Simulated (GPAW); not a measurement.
# B/Rh(110): work function by functional and basis, part 2 of 3

Wanted: work functions and dipole of B/Rh(110), with the cost of each level.

GPAW 26.7.0; GPAW, PAW setups; slab in vacuum, relaxation (the session's first sound run).

So far, work function of the upper face (eV): step 2 (relaxing the atoms, PBE, GPAW) 5.73; step 3 (plane waves, PBE) 5.73; step 4 (self-consistent run: xc = "vdW-DF2", GPAW, PAW setups, GPAW) 6.12; step 5 (self-consistent run: xc = "RPBE") 5.65.

## 6. Self-consistent run: xc = "LDA"

The same geometry under LDA, to see how far the functional moves the levels against the vacuum.

Contents of run.py:

```python
import json
import numpy as np
from ase import Atoms
from gpaw import GPAW, PW

slab = Atoms(
    ['Rh', 'Rh', 'Rh', 'Rh', 'Rh', 'B'],
    positions=[
        [0.00000, 0.00000, 9.00000],
        [1.90000, 1.34350, 10.34350],
        [0.00000, 0.00000, 11.68701],
        [1.90000, 1.34350, 13.13208],
        [0.00000, 0.00000, 14.49722],
        [-0.00000, -0.00000, 16.31685]],
    cell=[[3.8, 0.0, 0.0], [0.0, 2.68701, 0.0], [0.0, 0.0, 25.63401]],
    pbc=[True, True, False])

slab.calc = GPAW(mode=PW(500), xc='LDA', kpts={'size': (8, 12, 1), 'gamma': True},
                 occupations={'name': 'fermi-dirac', 'width': 0.1}, nbands='200%',
                 convergence={'density': 1e-05}, maxiter=200,
                 poissonsolver={'dipolelayer': 'xy'},
                 symmetry={'tolerance': 1e-3}, txt='slab.txt')
result = {}
energy = slab.get_potential_energy()
fermi = slab.calc.get_fermi_level()
v = slab.calc.get_electrostatic_potential().mean((0, 1)) - fermi
n = slab.calc.get_pseudo_density().mean((0, 1))
L = slab.cell[2, 2]
z = np.arange(len(v)) * L / len(v)
low, high = slab.positions[:, 2].min(), slab.positions[:, 2].max()
below, above = np.interp([low - 6.8, high + 6.8], z, v)
slopes = [np.interp(x, z, np.gradient(v, z)) for x in (low - 6.8, high + 6.8)]
eps = np.array([[slab.calc.get_eigenvalues(k, s) for k in range(len(slab.calc.get_ibz_k_points()))]
                for s in range(slab.calc.get_number_of_spins())]) - fermi
top, bottom = eps[eps < 0].max(), eps[eps > 0].min()
dipole = slab.get_dipole_moment()[2]
print(f'energy {energy:.4f} eV, Fermi level {fermi:.4f} eV, dipole {dipole:.5f} e A')
print(f'potential 6.8 A off the faces, from the Fermi level: lower {below:.4f} eV, upper {above:.4f} eV')
print(f'slope of the potential there: lower {slopes[0]:.5f}, upper {slopes[1]:.5f} eV/A')
print(f'nearest levels on the mesh: {top:.4f} and {bottom:.4f} eV')
print('magnetic moment', round(slab.get_magnetic_moment(), 3))
result.update(energy=energy, fermi=fermi, dipole=dipole, below=below, above=above, slopes=slopes, edges=[top, bottom],
              z=z.tolist(), v=v.tolist(), n=n.tolist(), positions=slab.positions.tolist(),
              forces=slab.get_forces(apply_constraint=False).tolist(), moments=slab.get_magnetic_moments().tolist())
json.dump(result, open('result.json', 'w'))
```

Started as:

```sh
$ OMP_NUM_THREADS=1 OPENBLAS_NUM_THREADS=1 python run.py
```

Output:

```text
energy -45.0303 eV, Fermi level -0.6020 eV, dipole -0.05588 e A
potential 6.8 A off the faces, from the Fermi level: lower 4.9103 eV, upper 5.9012 eV
slope of the potential there: lower 0.00005, upper -0.00004 eV/A
nearest levels on the mesh: -0.0045 and 0.0042 eV
magnetic moment 0.0
```

The job ended after 6.3 min (1 thread of Intel Xeon Platinum 8488C (Sapphire Rapids), shared host; peak memory 0.55 GiB).

This step gave:

```
dipole along the normal                    : -0.05588 e·Å
levels nearest the Fermi level on the mesh : -0.004523, 0.004190 eV from the Fermi level
work function of the upper face            : 5.901 eV
work function of the lower face            : 4.910 eV
```

The upper face's work function is 5.901 eV, against 5.728 eV in the first plane-wave PBE run at this geometry.

## 7. Self-consistent run: xc = "revPBE"

The same geometry under revPBE, to see how far the functional moves the levels against the vacuum.

run.py, as its differences from that of step 6:

```diff
@@ -17,3 +17,3 @@
 
-slab.calc = GPAW(mode=PW(500), xc='LDA', kpts={'size': (8, 12, 1), 'gamma': True},
+slab.calc = GPAW(mode=PW(500), xc='revPBE', kpts={'size': (8, 12, 1), 'gamma': True},
                  occupations={'name': 'fermi-dirac', 'width': 0.1}, nbands='200%',
```

Output:

```text
energy -35.5990 eV, Fermi level -0.2233 eV, dipole -0.07233 e A
potential 6.8 A off the faces, from the Fermi level: lower 4.3623 eV, upper 5.6444 eV
slope of the potential there: lower 0.00005, upper -0.00005 eV/A
nearest levels on the mesh: -0.0005 and 0.0121 eV
magnetic moment 0.0
```

Run time: 6.9 min. Hardware: 1 thread; peak memory 0.56 GiB.

Numbers from this step:

```yaml
dipole_along_the_normal: -0.07233 e·Å
levels_nearest_the_fermi_level_on_the_mesh: -5.15e-4, 0.01210 eV from the Fermi level
work_function_of_the_upper_face: 5.644 eV
work_function_of_the_lower_face: 4.362 eV
```

The electrostatic potential energy of an electron (without an applied field's), less the Fermi level, planar mean oscillates, so the rows of the table below give means over windows of 1.42 Å about each position, cut where the curve ends. Its maxima inside the range that stand out by 2 % of the span (Å: eV): 9.7: -7.83, 11.0: -8.20, 12.4: -6.46, 13.9: -7.60, 15.6: 1.86, 21.3: 5.64. Its minima: 9.0: -14.6, 10.3: -15.5, 11.7: -15.3, 13.1: -15.2, 14.4: -14.4, 16.3: -5.75.

Electrostatic potential energy of an electron (without an applied field's), less the Fermi level, planar mean against z; means over each step:

```
z (Å)  electrostatic potential energy of an electron (without an applied field's), less the Fermi level, planar mean (eV)
 0.71                                                                                                                4.45
 2.13                                                                                                                4.36
 3.55                                                                                                                4.36
 4.97                                                                                                                4.36
 6.39                                                                                                                4.29
 7.81                                                                                                                1.62
 9.23                                                                                                               -10.7
10.65                                                                                                               -11.7
12.07                                                                                                               -10.8
13.49                                                                                                               -11.3
14.91                                                                                                               -6.75
16.33                                                                                                               -1.51
17.75                                                                                                                4.92
19.17                                                                                                                5.63
20.59                                                                                                                5.64
22.01                                                                                                                5.64
23.43                                                                                                                5.64
24.85                                                                                                                5.59
```

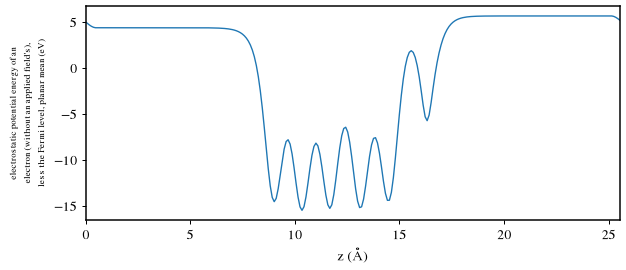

Electrostatic potential energy of an electron (without an applied field's), less the Fermi level, planar mean, plotted against z.

The upper face's work function is 5.644 eV, against 5.728 eV in the first plane-wave PBE run at this geometry.

## 8. OptPBE vdW: xc = "optPBE-vdW"

The same geometry under optPBE-vdW, to see how far the functional moves the levels against the vacuum (the van der Waals functionals take revPBE setups).

run.py, as its differences from that of step 7:

```diff
@@ -17,3 +17,3 @@
 
-slab.calc = GPAW(mode=PW(500), xc='revPBE', kpts={'size': (8, 12, 1), 'gamma': True},
+slab.calc = GPAW(mode=PW(500), xc='optPBE-vdW', kpts={'size': (8, 12, 1), 'gamma': True},
                  occupations={'name': 'fermi-dirac', 'width': 0.1}, nbands='200%',
```

Output:

```text
energy -110.8798 eV, Fermi level -0.4577 eV, dipole -0.06688 e A
potential 6.8 A off the faces, from the Fermi level: lower 4.7328 eV, upper 5.9185 eV
slope of the potential there: lower 0.00005, upper -0.00004 eV/A
nearest levels on the mesh: -0.0045 and 0.0155 eV
magnetic moment 0.0
```

Elapsed: 7.2 min, on 1 thread; peak memory 0.75 GiB.

This step gave:

```yaml
dipole_along_the_normal: -0.06688 e·Å
levels_nearest_the_fermi_level_on_the_mesh: -0.004548, 0.01552 eV from the Fermi level
work_function_of_the_upper_face: 5.918 eV
work_function_of_the_lower_face: 4.733 eV
```

The upper face's work function is 5.918 eV, against 5.728 eV in the first plane-wave PBE run at this geometry.

## 9. Real-space grid: mode = "fd"

A real-space grid is a second complete basis, so it checks the plane-wave result.

run.py, as its differences from that of step 8:

```diff
@@ -3,3 +3,3 @@
 from ase import Atoms
-from gpaw import GPAW, PW
+from gpaw import GPAW
 
@@ -17,3 +17,3 @@
 
-slab.calc = GPAW(mode=PW(500), xc='optPBE-vdW', kpts={'size': (8, 12, 1), 'gamma': True},
+slab.calc = GPAW(mode='fd', h=0.18, xc='PBE', kpts={'size': (8, 12, 1), 'gamma': True},
                  occupations={'name': 'fermi-dirac', 'width': 0.1}, nbands='200%',
```

Output:

```text
energy -38.2831 eV, Fermi level -5.1266 eV, dipole -0.06785 e A
potential 6.8 A off the faces, from the Fermi level: lower 4.5254 eV, upper 5.7279 eV
slope of the potential there: lower -0.00000, upper 0.00000 eV/A
nearest levels on the mesh: -0.0001 and 0.0120 eV
magnetic moment 0.0
```

It took 42 min on 1 thread; peak memory 2.7 GiB.

Numbers from this step:

```
dipole along the normal                    : -0.06785 e·Å
levels nearest the Fermi level on the mesh : -1.17e-4, 0.01195 eV from the Fermi level
work function of the upper face            : 5.728 eV
work function of the lower face            : 4.525 eV
```

The electrostatic potential energy of an electron (without an applied field's), less the Fermi level, planar mean oscillates, so the rows of the table below give means over windows of 1.38 Å about each position, cut where the curve ends. Its maxima inside the range that stand out by 2 % of the span (Å: eV): 9.7: -7.80, 11.0: -8.15, 12.4: -6.42, 13.8: -7.52, 15.6: 1.96. Its minima: 9.0: -14.5, 10.3: -15.4, 11.7: -15.2, 13.2: -15.2, 14.5: -14.4, 16.3: -5.60.

Electrostatic potential energy of an electron (without an applied field's), less the Fermi level, planar mean against z; means over each step:

```
z (Å)  electrostatic potential energy of an electron (without an applied field's), less the Fermi level, planar mean (eV)
 0.69                                                                                                                4.54
 2.07                                                                                                                4.53
 3.45                                                                                                                4.53
 4.83                                                                                                                4.52
 6.21                                                                                                                4.48
 7.59                                                                                                                3.02
 8.97                                                                                                               -9.77
10.35                                                                                                               -11.6
11.73                                                                                                               -11.2
13.11                                                                                                               -11.1
14.49                                                                                                               -9.77
15.87                                                                                                               -1.29
17.25                                                                                                                3.15
18.63                                                                                                                5.66
20.01                                                                                                                5.73
21.39                                                                                                                5.73
22.77                                                                                                                5.73
24.15                                                                                                                5.73
25.53                                                                                                                5.73
```

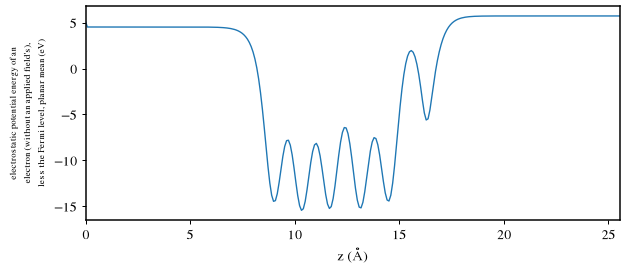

Electrostatic potential energy of an electron (without an applied field's), less the Fermi level, planar mean, plotted against z.

The upper face's work function is 5.728 eV, against 5.728 eV in the first plane-wave PBE run at this geometry.

## 10. Atomic orbitals: mode = "lcao"

Atom-centred orbitals end a few angstrom from the surface, which tests how much the density's tail matters.

run.py, as its differences from that of step 9:

```diff
@@ -17,4 +17,4 @@
 
-slab.calc = GPAW(mode='fd', h=0.18, xc='PBE', kpts={'size': (8, 12, 1), 'gamma': True},
-                 occupations={'name': 'fermi-dirac', 'width': 0.1}, nbands='200%',
+slab.calc = GPAW(mode='lcao', basis='dzp', h=0.18, xc='PBE', kpts={'size': (8, 12, 1), 'gamma': True},
+                 occupations={'name': 'fermi-dirac', 'width': 0.1}, nbands='120%',
                  convergence={'density': 1e-05}, maxiter=200,
```

Output:

```text
energy -36.3038 eV, Fermi level -5.1214 eV, dipole -0.06675 e A
potential 6.8 A off the faces, from the Fermi level: lower 4.5299 eV, upper 5.7129 eV
slope of the potential there: lower 0.00000, upper 0.00000 eV/A
nearest levels on the mesh: -0.0034 and 0.0121 eV
magnetic moment 0.0
```

Run time: 53 min. Hardware: 1 thread; peak memory 0.56 GiB.

This step gave:

* dipole along the normal: -0.06675 e·Å
* levels nearest the Fermi level on the mesh: -0.003419, 0.01205 eV from the Fermi level
* work function of the upper face: 5.713 eV
* work function of the lower face: 4.530 eV

The electrostatic potential energy of an electron (without an applied field's), less the Fermi level, planar mean oscillates, so the rows of the table below give means over windows of 1.38 Å about each position, cut where the curve ends. Its maxima inside the range that stand out by 2 % of the span (Å: eV): 9.7: -7.79, 11.0: -8.11, 12.4: -6.36, 13.8: -7.45, 15.6: 1.92. Its minima: 9.0: -14.4, 10.3: -15.5, 11.7: -15.2, 13.2: -15.2, 14.5: -14.4, 16.3: -5.61.

Table of electrostatic potential energy of an electron (without an applied field's), less the Fermi level, planar mean by z; means over each step:

```
z (Å)  electrostatic potential energy of an electron (without an applied field's), less the Fermi level, planar mean (eV)
 0.69                                                                                                                4.55
 2.07                                                                                                                4.53
 3.45                                                                                                                4.53
 4.83                                                                                                                4.53
 6.21                                                                                                                4.49
 7.59                                                                                                                3.06
 8.97                                                                                                               -9.73
10.35                                                                                                               -11.6
11.73                                                                                                               -11.1
13.11                                                                                                               -11.0
14.49                                                                                                               -9.72
15.87                                                                                                               -1.31
17.25                                                                                                                3.15
18.63                                                                                                                5.66
20.01                                                                                                                5.71
21.39                                                                                                                5.71
22.77                                                                                                                5.71
24.15                                                                                                                5.71
25.53                                                                                                                5.71
```

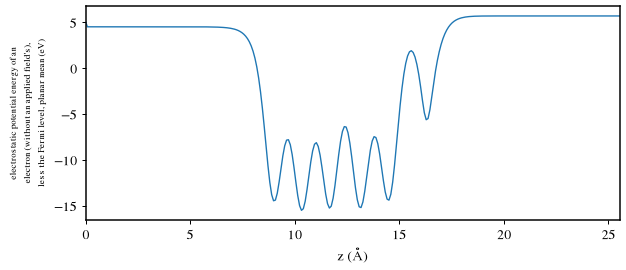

Electrostatic potential energy of an electron (without an applied field's), less the Fermi level, planar mean against z.

The upper face's work function is 5.713 eV, against 5.728 eV in the first plane-wave PBE run at this geometry.

(Continued in part 3 of 3.)

[Logs are printed without paths, hosts, clocks, repeated set-up lines and the standing remarks that a program may print on its own settings, such as how far it seeks lower states.]

[Hosts, paths, dates, database ids (printed as entryN), source tags and the programs' standing remarks are cut or masked in the printed files.]
